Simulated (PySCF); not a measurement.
C₂H₉FN₂Si (charge +1, doublet)

```xyz
15

C    -1.4787   -0.8510    0.2255
N    -0.4841    0.1447    0.1782
C    -0.8356    1.3996   -0.3543
Si    1.2103   -0.2150    0.6948
N     2.0879   -0.3923   -0.7494
F     1.0033   -1.6811    1.2739
H    -2.4330   -0.5058   -0.1687
H    -1.1481   -1.7458   -0.3173
H    -1.6001   -1.2077    1.2567
H    -1.6873    1.8284    0.1906
H     0.0031    2.0892   -0.3131
H    -1.1807    1.3046   -1.3928
H     1.5475    0.7227    1.7357
H     2.4093    0.3669   -1.3272
H     2.5818   -1.2494   -0.9546
```

Geometry: GFN2-xTB.

The calculation used PySCF, UKS B3LYP, pcH-1 on C F H N Si, non-relativistic, mean-field spin-orbit, GIAO.

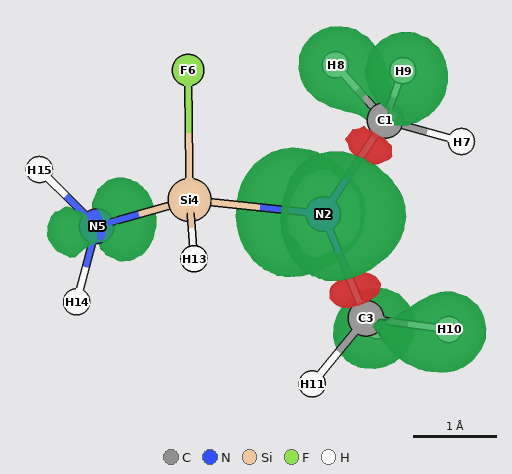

Figure 1. Isosurfaces of the spin density at +0.03 (green) and −0.03 e/Å³ (red), seen across its widest extent.

**Which atoms carry the spin?**

The unpaired spin (1 electron) lies mostly on N2 (about 0.6), in electrons by Hirshfeld's partition.

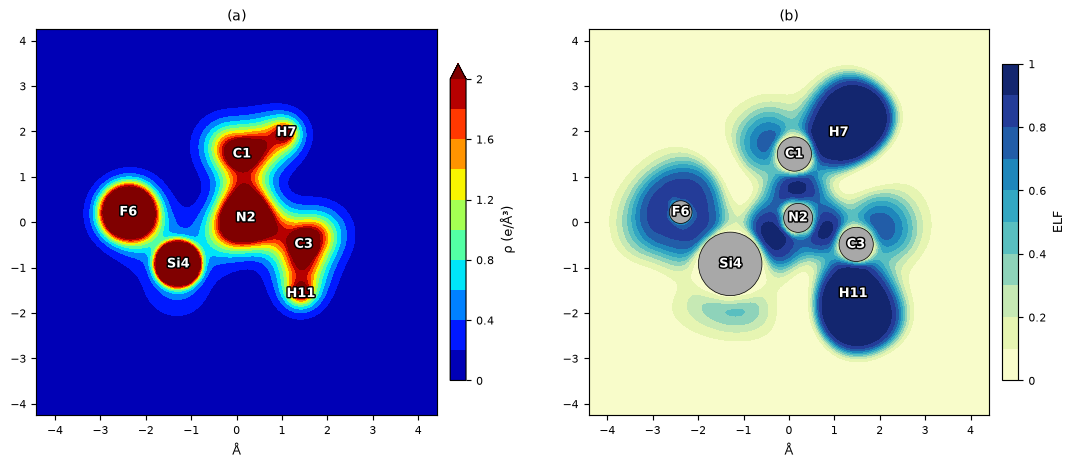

Figure 2. (a) electron density; (b) ELF on the plane of atoms C1, N2 and Si4. Grey discs cover the atomic cores in the ELF map.

**Read the bonding off the picture.**

- Atoms in the plane: C, N, Si, F and H.
- C–N (1.41 Å): the density is about 2.1 e/Å³ at the midpoint; the ELF peaks at about 0.95 between the atoms: a covalent bond.
- Si–F (1.59 Å): ρ is about 1.1 e/Å³ halfway; the ELF peaks at about 0.85 in the valence shell of F, 0.5 Å from its nucleus, and is about 0.55 at the midpoint.
- Si–N (1.81 Å): ρ is about 0.96 e/Å³ halfway; the ELF peaks at about 0.95 between the atoms (a polar covalent bond).
- C–H (1.09 Å): the density is about 2.1 e/Å³ at the midpoint; the ELF climbs to about 1 towards the hydrogen, as it does in any bond to H (a covalent bond by its length).
- The ELF also peaks beside F6, away from the bonds: non-bonding electrons, paired or unpaired.

Timing: the PySCF run behind this (15 atoms in its input) took 67 s (wall time) on one thread of Arm Neoverse V2, with a peak memory of 0.89 GiB. The host was shared, so the time is rough.
